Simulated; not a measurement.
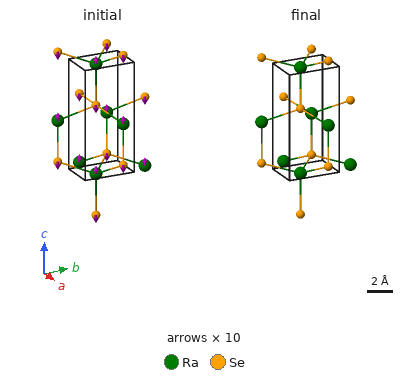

The structure of a crystal of RaSe (built on the wurtzite type) (coarse preliminary run) before (left) and after (right) a relaxation, at one scale. The purple arrows give the displacements (the part carried along by the change of the cell is left out), 10 times their true length.

Style: ball-and-stick. Shown: the cell of the calculation, slightly off an axis.

Level of theory: DFT PBE, scalar-relativistic, plane waves, PAW. Settings: plane-wave cutoff 600 eV; k-point mesh 4 × 4 × 2; occupations gaussian; smearing width 0.05 eV; no spin polarisation; cell relaxed at fixed volume; force threshold 0.04 eV/Å; at most 40 steps.

**Describe what moved and what it gained.**

The largest moves relative to the cell, 0.067 Å, are those of Ra and Se atoms. Largest moves by element: Ra 0.067 Å, Se 0.067 Å. The drawn cell changes at constant volume: a = b 5.479 → 5.587 Å (+2.0 %), c 8.973 → 8.629 Å (−3.8 %). Among the contacts that change: Ra–Se 3.357 → 3.362 Å. Among the angles between lasting bonds that change: Se–Ra–Se 109.6° → 106.4°, Ra–Se–Ra 109.6° → 106.4°, Ra–Se–Ra 109.4° → 112.4°. The space group stays P6_3mc (No. 186). Over 2 accepted moves (3 points after the start) the energy falls by 22.5 meV per cell of the calculation. The largest force component goes from 0.054 to 0.0092 eV/Å. Pressure: −1.63 GPa at the start and −1.71 GPa at the end. At 1 point the geometry stayed and the basis and grid were re-selected for the new cell (energy shift of less than 0.05 meV per cell of the calculation at most each time). The run took roughly 80 core-seconds on a shared host.
